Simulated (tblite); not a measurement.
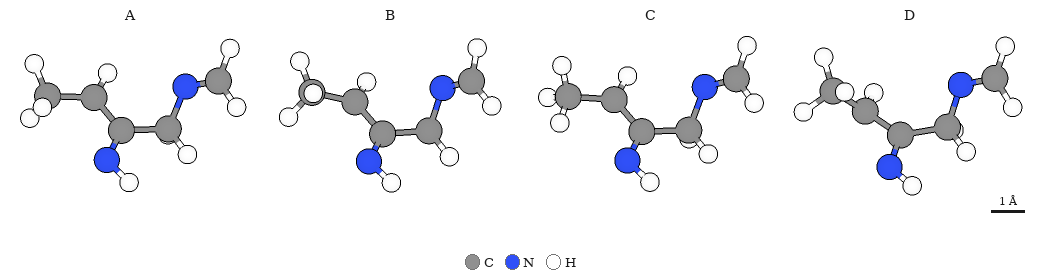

4 geometries from one relaxation of C$_{5}$H$_{9}$N$_{2}$ (multiplicity 2), in shuffled order. Style: ball-and-stick. Shown face on.

Computed with GFN2-xTB geometry optimisation, gas phase in tblite. 

### Order the frames from highest to lowest energy.

D, B, A, C. They are steps 0, 24, 88, 131, at +95.9 kJ/mol, +9.21 kJ/mol, +2.51 kJ/mol relative to the last. The atom that moves furthest after the best rigid fit is an H atom (1.32 Å). By element the largest moves are H 1.32 Å, C 0.64 Å, N 0.39 Å. Among the contacts that change: C–C 1.463 → 1.398 Å, C–H 1.137 → 1.086 Å, C–C 1.485 → 1.529 Å, C–N 1.294 → 1.251 Å. Among the angles between lasting bonds that change: C–C–C 126.6° → 116.5°, N–C–H 116.0° → 124.5°, C–N–H 122.5° → 114.5°. The energy falls by 95.9 kJ/mol in 131 geometry steps.

Timing: the GFN2-xTB geometry optimisation behind this (16 atoms in its input) took 0.61 s (wall time) on one thread of Intel Xeon Platinum 8581C, with a peak memory of 0.18 GiB. The host was shared, so the time is rough.
